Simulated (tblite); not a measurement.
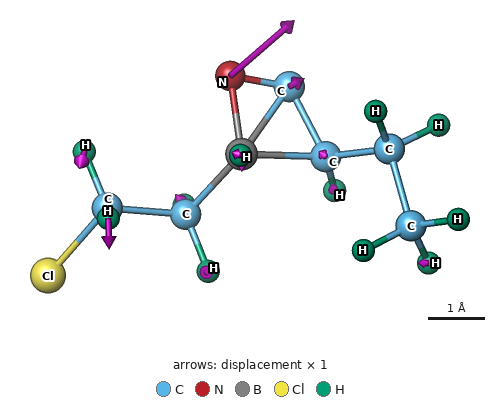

This is a relaxation of C$_{6}$H$_{11}$BClN. The starting structure is drawn; purple arrows show the displacements, at their true length. The two geometries are superimposed by the best rigid fit.

The picture is a ball-and-stick view, seen at a tilt.

Level of theory: GFN2-xTB geometry optimisation, gas phase (tblite). 

> Which element moves most?

Nitrogen: up to 1.81 Å, against 0.57 Å for hydrogen.

> Describe the change and its energy.

Over 158 geometry steps the energy falls by 166.2 kJ/mol. The largest move after the best rigid fit is that of the N atom, 1.81 Å. By element the largest moves are N 1.81 Å, H 0.57 Å, B 0.37 Å, C 0.36 Å, Cl 0.12 Å. Among the contacts that change: B–N 1.525 → 3.359 Å, B–C 1.744 → 2.399 Å, B–C 1.626 → 1.572 Å, B–C 1.643 → 1.592 Å. Bonds break: B–N (1.53 → 3.36 Å). Among the angles between lasting bonds that change: C–C–N 120.9° → 179.4°, C–C–B 68.4° → 104.3°, C–C–H 119.0° → 108.7°.

Timing: the GFN2-xTB geometry optimisation behind this (20 atoms in its input) needed 2.3 s of wall time on one thread of Arm Neoverse N1, with a peak memory of 0.18 GiB. The host was shared with other jobs, which can slow a run.
